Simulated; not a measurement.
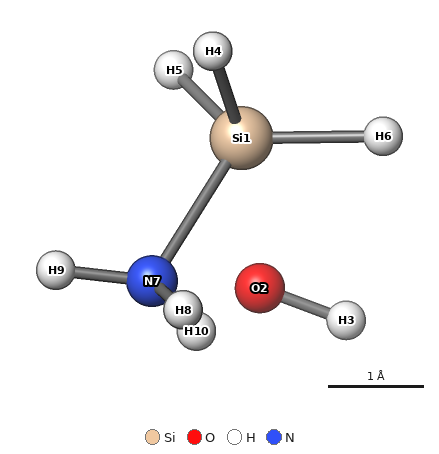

Figure 1. The input geometry (ball-and-stick view, seen at a tilt; atoms are numbered from 1 in the order of the input).

**Run report: SiNH7O, molecular dynamics (part 1 of 3)**

- system: SiNH7O
- method: RKS B3LYP/6-31G*

It belongs to a series of runs on one base structure; here: dynamics from the highest image of the converged band. Figures and captions count atoms from 1; the log counts them from 0 in places.

**Log**
```
Engine: dft, aarch64-unknown-linux-gnu
Functional definition: B3LYP
  parameter a0 = 0.2
  parameter ax = 0.72
  parameter ac = 0.81
  exchange = (1 - a0 - ax)*slater_x + ax*b88_x + a0*exact_x
  correlation = (1 - ac)*vwn_rpa_c + ac*lyp_c
711 factors; integrals over basis functions are off by at most 6.3e-4 eV
mean field evaluation 1: about -11520.7619 eV, gradient 6.3e1 eV
mean field evaluation 2: about -11510.3162 eV, gradient 9.6e1 eV
mean field evaluation 4: about -11527.8910 eV, gradient 6.0e0 eV
mean field evaluation 8: about -11527.9721 eV, gradient 2.8e-2 eV
mean field -11527.97210235 eV, -423.6451608213 hartree, gradient 1.9e-5 eV, S^2 0.000000; 0 other end points of the search recorded, 0 dependent functions left out
the calculation of the forces begins
reference -11527.97231228 eV, -423.6451685359 hartree; 18, 18 occupied and 45, 45 virtual orbitals, 711 factors
md step     0: t =     0.00 fs  T =   100.0 K  F+E_penalty+E_count = -11527.97210235 eV  E_kin = 0.103408 eV  conserved = -11527.86869435 eV  (23 SCF iters)
these checks for a lower state are left out or cut short: starts, cluster_reference, orbital_swaps, neighbouring_geometries, increment
711 factors; integrals over basis functions are off by at most 6.3e-4 eV
mean field evaluation 16: about -11527.9690 eV, gradient 5.1e-1 eV
mean field -11527.96990251 eV, -423.6450799785 hartree, gradient 6.9e-6 eV, S^2 0.000000; 0 other end points of the search recorded, 0 dependent functions left out
the calculation of the forces begins
reference -11527.97011247 eV, -423.6450876945 hartree; 18, 18 occupied and 45, 45 virtual orbitals, 711 factors
md step     1: t =     0.50 fs  T =    97.9 K  F+E_penalty+E_count = -11527.96990251 eV  E_kin = 0.101234 eV  conserved = -11527.86866822 eV  (23 SCF iters)
[... from here on the SCF iterations and repeated set-up lines of each step are left out, up to the last step ...]
md step     2: t =     1.00 fs  T =    92.0 K  F+E_penalty+E_count = -11527.96375712 eV  E_kin = 0.095172 eV  conserved = -11527.86858542 eV  (23 SCF iters)
md step     3: t =     1.50 fs  T =    83.7 K  F+E_penalty+E_count = -11527.95497788 eV  E_kin = 0.086503 eV  conserved = -11527.86847527 eV  (22 SCF iters)
md step     4: t =     2.00 fs  T =    74.4 K  F+E_penalty+E_count = -11527.94529258 eV  E_kin = 0.076913 eV  conserved = -11527.86837922 eV  (22 SCF iters)
md step     5: t =     2.50 fs  T =    65.6 K  F+E_penalty+E_count = -11527.93620590 eV  E_kin = 0.067876 eV  conserved = -11527.86833010 eV  (22 SCF iters)
md step     6: t =     3.00 fs  T =    58.2 K  F+E_penalty+E_count = -11527.92849753 eV  E_kin = 0.060163 eV  conserved = -11527.86833444 eV  (22 SCF iters)
md step     7: t =     3.50 fs  T =    52.0 K  F+E_penalty+E_count = -11527.92211934 eV  E_kin = 0.053748 eV  conserved = -11527.86837101 eV  (22 SCF iters)
md step     8: t =     4.00 fs  T =    46.5 K  F+E_penalty+E_count = -11527.91651513 eV  E_kin = 0.048109 eV  conserved = -11527.86840592 eV  (22 SCF iters)
md step     9: t =     4.50 fs  T =    41.3 K  F+E_penalty+E_count = -11527.91113900 eV  E_kin = 0.042726 eV  conserved = -11527.86841256 eV  (22 SCF iters)
md step    10: t =     5.00 fs  T =    36.3 K  F+E_penalty+E_count = -11527.90587103 eV  E_kin = 0.037487 eV  conserved = -11527.86838373 eV  (22 SCF iters)
md step    11: t =     5.50 fs  T =    31.7 K  F+E_penalty+E_count = -11527.90113981 eV  E_kin = 0.032808 eV  conserved = -11527.86833141 eV  (22 SCF iters)
md step    12: t =     6.00 fs  T =    28.5 K  F+E_penalty+E_count = -11527.89774568 eV  E_kin = 0.029467 eV  conserved = -11527.86827835 eV  (21 SCF iters)
md step    13: t =     6.50 fs  T =    27.3 K  F+E_penalty+E_count = -11527.89650909 eV  E_kin = 0.028261 eV  conserved = -11527.86824767 eV  (21 SCF iters)
md step    14: t =     7.00 fs  T =    28.7 K  F+E_penalty+E_count = -11527.89790556 eV  E_kin = 0.029651 eV  conserved = -11527.86825478 eV  (21 SCF iters)
md step    15: t =     7.50 fs  T =    32.4 K  F+E_penalty+E_count = -11527.90181925 eV  E_kin = 0.033516 eV  conserved = -11527.86830290 eV  (22 SCF iters)
md step    16: t =     8.00 fs  T =    37.8 K  F+E_penalty+E_count = -11527.90749068 eV  E_kin = 0.039109 eV  conserved = -11527.86838203 eV  (22 SCF iters)
md step    17: t =     8.50 fs  T =    43.7 K  F+E_penalty+E_count = -11527.91367604 eV  E_kin = 0.045205 eV  conserved = -11527.86847116 eV  (22 SCF iters)
md step    18: t =     9.00 fs  T =    48.8 K  F+E_penalty+E_count = -11527.91898109 eV  E_kin = 0.050437 eV  conserved = -11527.86854371 eV  (22 SCF iters)
md step    19: t =     9.50 fs  T =    51.9 K  F+E_penalty+E_count = -11527.92228131 eV  E_kin = 0.053706 eV  conserved = -11527.86857567 eV  (22 SCF iters)
md step    20: t =    10.00 fs  T =    52.7 K  F+E_penalty+E_count = -11527.92309350 eV  E_kin = 0.054538 eV  conserved = -11527.86855580 eV  (24 SCF iters)
md step    21: t =    10.50 fs  T =    51.5 K  F+E_penalty+E_count = -11527.92174225 eV  E_kin = 0.053249 eV  conserved = -11527.86849335 eV  (22 SCF iters)
md step    22: t =    11.00 fs  T =    49.1 K  F+E_penalty+E_count = -11527.91920742 eV  E_kin = 0.050790 eV  conserved = -11527.86841734 eV  (22 SCF iters)
md step    23: t =    11.50 fs  T =    46.7 K  F+E_penalty+E_count = -11527.91667135 eV  E_kin = 0.048307 eV  conserved = -11527.86836414 eV  (22 SCF iters)
md step    24: t =    12.00 fs  T =    45.1 K  F+E_penalty+E_count = -11527.91496219 eV  E_kin = 0.046605 eV  conserved = -11527.86835752 eV  (22 SCF iters)
md step    25: t =    12.50 fs  T =    44.3 K  F+E_penalty+E_count = -11527.91419231 eV  E_kin = 0.045798 eV  conserved = -11527.86839469 eV  (22 SCF iters)
md step    26: t =    13.00 fs  T =    43.9 K  F+E_penalty+E_count = -11527.91380061 eV  E_kin = 0.045352 eV  conserved = -11527.86844826 eV  (22 SCF iters)
md step    27: t =    13.50 fs  T =    43.0 K  F+E_penalty+E_count = -11527.91296543 eV  E_kin = 0.044482 eV  conserved = -11527.86848389 eV  (22 SCF iters)
md step    28: t =    14.00 fs  T =    41.2 K  F+E_penalty+E_count = -11527.91113066 eV  E_kin = 0.042651 eV  conserved = -11527.86847924 eV  (22 SCF iters)
md step    29: t =    14.50 fs  T =    38.6 K  F+E_penalty+E_count = -11527.90835411 eV  E_kin = 0.039920 eV  conserved = -11527.86843386 eV  (22 SCF iters)
md step    30: t =    15.00 fs  T =    35.7 K  F+E_penalty+E_count = -11527.90532591 eV  E_kin = 0.036960 eV  conserved = -11527.86836570 eV  (22 SCF iters)
md step    31: t =    15.50 fs  T =    33.6 K  F+E_penalty+E_count = -11527.90309742 eV  E_kin = 0.034797 eV  conserved = -11527.86830089 eV  (21 SCF iters)
md step    32: t =    16.00 fs  T =    33.3 K  F+E_penalty+E_count = -11527.90267611 eV  E_kin = 0.034413 eV  conserved = -11527.86826271 eV  (21 SCF iters)
md step    33: t =    16.50 fs  T =    35.2 K  F+E_penalty+E_count = -11527.90465776 eV  E_kin = 0.036393 eV  conserved = -11527.86826428 eV  (22 SCF iters)
md step    34: t =    17.00 fs  T =    39.4 K  F+E_penalty+E_count = -11527.90901558 eV  E_kin = 0.040710 eV  conserved = -11527.86830583 eV  (22 SCF iters)
md step    35: t =    17.50 fs  T =    45.2 K  F+E_penalty+E_count = -11527.91509585 eV  E_kin = 0.046721 eV  conserved = -11527.86837511 eV  (22 SCF iters)
md step    36: t =    18.00 fs  T =    51.6 K  F+E_penalty+E_count = -11527.92181199 eV  E_kin = 0.053361 eV  conserved = -11527.86845091 eV  (22 SCF iters)
md step    37: t =    18.50 fs  T =    57.5 K  F+E_penalty+E_count = -11527.92798119 eV  E_kin = 0.059472 eV  conserved = -11527.86850882 eV  (22 SCF iters)
md step    38: t =    19.00 fs  T =    62.1 K  F+E_penalty+E_count = -11527.93270731 eV  E_kin = 0.064178 eV  conserved = -11527.86852940 eV  (23 SCF iters)
md step    39: t =    19.50 fs  T =    65.0 K  F+E_penalty+E_count = -11527.93567823 eV  E_kin = 0.067171 eV  conserved = -11527.86850729 eV  (23 SCF iters)
md step    40: t =    20.00 fs  T =    66.5 K  F+E_penalty+E_count = -11527.93724083 eV  E_kin = 0.068785 eV  conserved = -11527.86845616 eV  (23 SCF iters)
md step    41: t =    20.50 fs  T =    67.5 K  F+E_penalty+E_count = -11527.93818347 eV  E_kin = 0.069779 eV  conserved = -11527.86840426 eV  (23 SCF iters)
md step    42: t =    21.00 fs  T =    68.6 K  F+E_penalty+E_count = -11527.93930185 eV  E_kin = 0.070922 eV  conserved = -11527.86837967 eV  (24 SCF iters)
md step    43: t =    21.50 fs  T =    70.2 K  F+E_penalty+E_count = -11527.94097447 eV  E_kin = 0.072581 eV  conserved = -11527.86839318 eV  (23 SCF iters)
md step    44: t =    22.00 fs  T =    72.1 K  F+E_penalty+E_count = -11527.94300400 eV  E_kin = 0.074573 eV  conserved = -11527.86843057 eV  (23 SCF iters)
md step    45: t =    22.50 fs  T =    73.9 K  F+E_penalty+E_count = -11527.94482950 eV  E_kin = 0.076367 eV  conserved = -11527.86846248 eV  (23 SCF iters)
md step    46: t =    23.00 fs  T =    75.0 K  F+E_penalty+E_count = -11527.94597161 eV  E_kin = 0.077509 eV  conserved = -11527.86846265 eV  (23 SCF iters)
md step    47: t =    23.50 fs  T =    75.4 K  F+E_penalty+E_count = -11527.94643597 eV  E_kin = 0.078013 eV  conserved = -11527.86842259 eV  (23 SCF iters)
md step    48: t =    24.00 fs  T =    75.9 K  F+E_penalty+E_count = -11527.94685169 eV  E_kin = 0.078498 eV  conserved = -11527.86835370 eV  (23 SCF iters)
md step    49: t =    24.50 fs  T =    77.4 K  F+E_penalty+E_count = -11527.94830014 eV  E_kin = 0.080020 eV  conserved = -11527.86828046 eV  (23 SCF iters)
md step    50: t =    25.00 fs  T =    81.0 K  F+E_penalty+E_count = -11527.95194224 eV  E_kin = 0.083714 eV  conserved = -11527.86822864 eV  (25 SCF iters)
md step    51: t =    25.50 fs  T =    87.4 K  F+E_penalty+E_count = -11527.95861681 eV  E_kin = 0.090400 eV  conserved = -11527.86821681 eV  (25 SCF iters)
md step    52: t =    26.00 fs  T =    97.0 K  F+E_penalty+E_count = -11527.96854864 eV  E_kin = 0.100297 eV  conserved = -11527.86825161 eV  (25 SCF iters)
md step    53: t =    26.50 fs  T =   109.2 K  F+E_penalty+E_count = -11527.98124231 eV  E_kin = 0.112916 eV  conserved = -11527.86832680 eV  (25 SCF iters)
md step    54: t =    27.00 fs  T =   123.0 K  F+E_penalty+E_count = -11527.99558052 eV  E_kin = 0.127156 eV  conserved = -11527.86842485 eV  (25 SCF iters)
md step    55: t =    27.50 fs  T =   136.9 K  F+E_penalty+E_count = -11528.01010508 eV  E_kin = 0.141586 eV  conserved = -11527.86851955 eV  (25 SCF iters)
md step    56: t =    28.00 fs  T =   149.7 K  F+E_penalty+E_count = -11528.02342570 eV  E_kin = 0.154843 eV  conserved = -11527.86858289 eV  (25 SCF iters)
md step    57: t =    28.50 fs  T =   160.6 K  F+E_penalty+E_count = -11528.03464945 eV  E_kin = 0.166054 eV  conserved = -11527.86859499 eV  (25 SCF iters)
md step    58: t =    29.00 fs  T =   169.3 K  F+E_penalty+E_count = -11528.04367365 eV  E_kin = 0.175119 eV  conserved = -11527.86855512 eV  (25 SCF iters)
md step    59: t =    29.50 fs  T =   176.7 K  F+E_penalty+E_count = -11528.05117796 eV  E_kin = 0.182691 eV  conserved = -11527.86848703 eV  (25 SCF iters)
md step    60: t =    30.00 fs  T =   183.6 K  F+E_penalty+E_count = -11528.05824615 eV  E_kin = 0.189815 eV  conserved = -11527.86843135 eV  (25 SCF iters)
md step    61: t =    30.50 fs  T =   190.8 K  F+E_penalty+E_count = -11528.06574655 eV  E_kin = 0.197323 eV  conserved = -11527.86842403 eV  (25 SCF iters)
md step    62: t =    31.00 fs  T =   198.6 K  F+E_penalty+E_count = -11528.07379294 eV  E_kin = 0.205319 eV  conserved = -11527.86847411 eV  (24 SCF iters)
md step    63: t =    31.50 fs  T =   206.0 K  F+E_penalty+E_count = -11528.08161802 eV  E_kin = 0.213062 eV  conserved = -11527.86855606 eV  (23 SCF iters)
md step    64: t =    32.00 fs  T =   212.1 K  F+E_penalty+E_count = -11528.08796609 eV  E_kin = 0.219342 eV  conserved = -11527.86862421 eV  (23 SCF iters)
md step    65: t =    32.50 fs  T =   215.8 K  F+E_penalty+E_count = -11528.09178972 eV  E_kin = 0.223151 eV  conserved = -11527.86863862 eV  (23 SCF iters)
md step    66: t =    33.00 fs  T =   216.9 K  F+E_penalty+E_count = -11528.09286513 eV  E_kin = 0.224281 eV  conserved = -11527.86858457 eV  (23 SCF iters)
md step    67: t =    33.50 fs  T =   216.2 K  F+E_penalty+E_count = -11528.09202815 eV  E_kin = 0.223552 eV  conserved = -11527.86847613 eV  (23 SCF iters)
md step    68: t =    34.00 fs  T =   215.3 K  F+E_penalty+E_count = -11528.09096892 eV  E_kin = 0.222623 eV  conserved = -11527.86834574 eV  (23 SCF iters)
md step    69: t =    34.50 fs  T =   216.1 K  F+E_penalty+E_count = -11528.09173038 eV  E_kin = 0.223500 eV  conserved = -11527.86823074 eV  (23 SCF iters)
md step    70: t =    35.00 fs  T =   220.5 K  F+E_penalty+E_count = -11528.09612579 eV  E_kin = 0.227965 eV  conserved = -11527.86816096 eV  (23 SCF iters)
md step    71: t =    35.50 fs  T =   229.3 K  F+E_penalty+E_count = -11528.10526057 eV  E_kin = 0.237107 eV  conserved = -11527.86815345 eV  (23 SCF iters)
md step    72: t =    36.00 fs  T =   242.8 K  F+E_penalty+E_count = -11528.11926122 eV  E_kin = 0.251052 eV  conserved = -11527.86820899 eV  (23 SCF iters)
md step    73: t =    36.50 fs  T =   260.1 K  F+E_penalty+E_count = -11528.13725986 eV  E_kin = 0.268947 eV  conserved = -11527.86831299 eV  (23 SCF iters)
md step    74: t =    37.00 fs  T =   279.7 K  F+E_penalty+E_count = -11528.15763424 eV  E_kin = 0.289198 eV  conserved = -11527.86843654 eV  (22 SCF iters)
md step    75: t =    37.50 fs  T =   299.7 K  F+E_penalty+E_count = -11528.17846951 eV  E_kin = 0.309927 eV  conserved = -11527.86854254 eV  (25 SCF iters)
md step    76: t =    38.00 fs  T =   318.7 K  F+E_penalty+E_count = -11528.19813971 eV  E_kin = 0.329543 eV  conserved = -11527.86859708 eV  (25 SCF iters)
md step    77: t =    38.50 fs  T =   335.8 K  F+E_penalty+E_count = -11528.21582793 eV  E_kin = 0.347244 eV  conserved = -11527.86858371 eV  (25 SCF iters)
md step    78: t =    39.00 fs  T =   351.3 K  F+E_penalty+E_count = -11528.23176203 eV  E_kin = 0.363246 eV  conserved = -11527.86851590 eV  (25 SCF iters)
md step    79: t =    39.50 fs  T =   366.1 K  F+E_penalty+E_count = -11528.24699990 eV  E_kin = 0.378566 eV  conserved = -11527.86843350 eV  (25 SCF iters)
md step    80: t =    40.00 fs  T =   381.4 K  F+E_penalty+E_count = -11528.26281001 eV  E_kin = 0.394425 eV  conserved = -11527.86838543 eV  (25 SCF iters)
md step    81: t =    40.50 fs  T =   398.0 K  F+E_penalty+E_count = -11528.27993081 eV  E_kin = 0.411529 eV  conserved = -11527.86840191 eV  (23 SCF iters)
md step    82: t =    41.00 fs  T =   415.5 K  F+E_penalty+E_count = -11528.29811692 eV  E_kin = 0.429640 eV  conserved = -11527.86847683 eV  (25 SCF iters)
md step    83: t =    41.50 fs  T =   432.9 K  F+E_penalty+E_count = -11528.31623218 eV  E_kin = 0.447660 eV  conserved = -11527.86857232 eV  (24 SCF iters)
md step    84: t =    42.00 fs  T =   448.9 K  F+E_penalty+E_count = -11528.33282309 eV  E_kin = 0.464182 eV  conserved = -11527.86864148 eV  (25 SCF iters)
md step    85: t =    42.50 fs  T =   462.4 K  F+E_penalty+E_count = -11528.34683295 eV  E_kin = 0.478179 eV  conserved = -11527.86865349 eV  (25 SCF iters)
md step    86: t =    43.00 fs  T =   473.3 K  F+E_penalty+E_count = -11528.35808335 eV  E_kin = 0.489478 eV  conserved = -11527.86860536 eV  (25 SCF iters)
md step    87: t =    43.50 fs  T =   482.4 K  F+E_penalty+E_count = -11528.36733697 eV  E_kin = 0.498820 eV  conserved = -11527.86851729 eV  (25 SCF iters)
md step    88: t =    44.00 fs  T =   490.8 K  F+E_penalty+E_count = -11528.37599165 eV  E_kin = 0.507570 eV  conserved = -11527.86842132 eV  (25 SCF iters)
md step    89: t =    44.50 fs  T =   500.2 K  F+E_penalty+E_count = -11528.38558320 eV  E_kin = 0.517235 eV  conserved = -11527.86834869 eV  (25 SCF iters)
md step    90: t =    45.00 fs  T =   511.5 K  F+E_penalty+E_count = -11528.39728777 eV  E_kin = 0.528966 eV  conserved = -11527.86832217 eV  (25 SCF iters)
md step    91: t =    45.50 fs  T =   525.3 K  F+E_penalty+E_count = -11528.41155640 eV  E_kin = 0.543205 eV  conserved = -11527.86835169 eV  (24 SCF iters)
md step    92: t =    46.00 fs  T =   541.1 K  F+E_penalty+E_count = -11528.42795942 eV  E_kin = 0.559528 eV  conserved = -11527.86843140 eV  (25 SCF iters)
md step    93: t =    46.50 fs  T =   557.7 K  F+E_penalty+E_count = -11528.44528199 eV  E_kin = 0.576742 eV  conserved = -11527.86853986 eV  (25 SCF iters)
md step    94: t =    47.00 fs  T =   573.7 K  F+E_penalty+E_count = -11528.46186762 eV  E_kin = 0.593224 eV  conserved = -11527.86864405 eV  (24 SCF iters)
md step    95: t =    47.50 fs  T =   587.4 K  F+E_penalty+E_count = -11528.47613938 eV  E_kin = 0.607431 eV  conserved = -11527.86870871 eV  (24 SCF iters)
md step    96: t =    48.00 fs  T =   598.0 K  F+E_penalty+E_count = -11528.48713846 eV  E_kin = 0.618426 eV  conserved = -11527.86871223 eV  (24 SCF iters)
md step    97: t =    48.50 fs  T =   605.5 K  F+E_penalty+E_count = -11528.49484472 eV  E_kin = 0.626185 eV  conserved = -11527.86866022 eV  (24 SCF iters)
md step    98: t =    49.00 fs  T =   610.7 K  F+E_penalty+E_count = -11528.50007675 eV  E_kin = 0.631488 eV  conserved = -11527.86858847 eV  (25 SCF iters)
md step    99: t =    49.50 fs  T =   614.5 K  F+E_penalty+E_count = -11528.50394346 eV  E_kin = 0.635397 eV  conserved = -11527.86854605 eV  (24 SCF iters)
md step   100: t =    50.00 fs  T =   617.5 K  F+E_penalty+E_count = -11528.50710096 eV  E_kin = 0.638533 eV  conserved = -11527.86856812 eV  (24 SCF iters)
md step   101: t =    50.50 fs  T =   619.5 K  F+E_penalty+E_count = -11528.50924270 eV  E_kin = 0.640593 eV  conserved = -11527.86864989 eV  (24 SCF iters)
md step   102: t =    51.00 fs  T =   619.3 K  F+E_penalty+E_count = -11528.50917537 eV  E_kin = 0.640426 eV  conserved = -11527.86874942 eV  (24 SCF iters)
md step   103: t =    51.50 fs  T =   615.7 K  F+E_penalty+E_count = -11528.50545678 eV  E_kin = 0.636645 eV  conserved = -11527.86881201 eV  (24 SCF iters)
md step   104: t =    52.00 fs  T =   607.7 K  F+E_penalty+E_count = -11528.49722061 eV  E_kin = 0.628418 eV  conserved = -11527.86880213 eV  (24 SCF iters)
md step   105: t =    52.50 fs  T =   595.7 K  F+E_penalty+E_count = -11528.48472152 eV  E_kin = 0.616003 eV  conserved = -11527.86871810 eV  (24 SCF iters)
md step   106: t =    53.00 fs  T =   581.0 K  F+E_penalty+E_count = -11528.46936555 eV  E_kin = 0.600779 eV  conserved = -11527.86858681 eV  (24 SCF iters)
md step   107: t =    53.50 fs  T =   565.6 K  F+E_penalty+E_count = -11528.45329794 eV  E_kin = 0.584852 eV  conserved = -11527.86844637 eV  (24 SCF iters)
md step   108: t =    54.00 fs  T =   551.7 K  F+E_penalty+E_count = -11528.43879874 eV  E_kin = 0.570466 eV  conserved = -11527.86833278 eV  (24 SCF iters)
md step   109: t =    54.50 fs  T =   541.0 K  F+E_penalty+E_count = -11528.42771630 eV  E_kin = 0.559447 eV  conserved = -11527.86826923 eV  (24 SCF iters)
md step   110: t =    55.00 fs  T =   534.6 K  F+E_penalty+E_count = -11528.42108801 eV  E_kin = 0.552824 eV  conserved = -11527.86826409 eV  (24 SCF iters)
md step   111: t =    55.50 fs  T =   532.5 K  F+E_penalty+E_count = -11528.41900279 eV  E_kin = 0.550693 eV  conserved = -11527.86831026 eV  (24 SCF iters)
md step   112: t =    56.00 fs  T =   534.1 K  F+E_penalty+E_count = -11528.42071947 eV  E_kin = 0.552333 eV  conserved = -11527.86838608 eV  (24 SCF iters)
md step   113: t =    56.50 fs  T =   538.2 K  F+E_penalty+E_count = -11528.42501612 eV  E_kin = 0.556556 eV  conserved = -11527.86846051 eV  (24 SCF iters)
md step   114: t =    57.00 fs  T =   543.7 K  F+E_penalty+E_count = -11528.43068389 eV  E_kin = 0.562181 eV  conserved = -11527.86850293 eV  (24 SCF iters)
```

Run time: the B3LYP/6-31G* dynamics run behind this (10 atoms in its input) needed 7.7 min of wall time on one thread of Arm Neoverse V1, with a peak memory of 0.12 GiB. The command was `dft run input.yaml --threads 1 --pin off --max-ram 2048MiB --backend cpu --events-out ev --progress --plain --runs-dir out`. The host was shared, and the program was a development build.
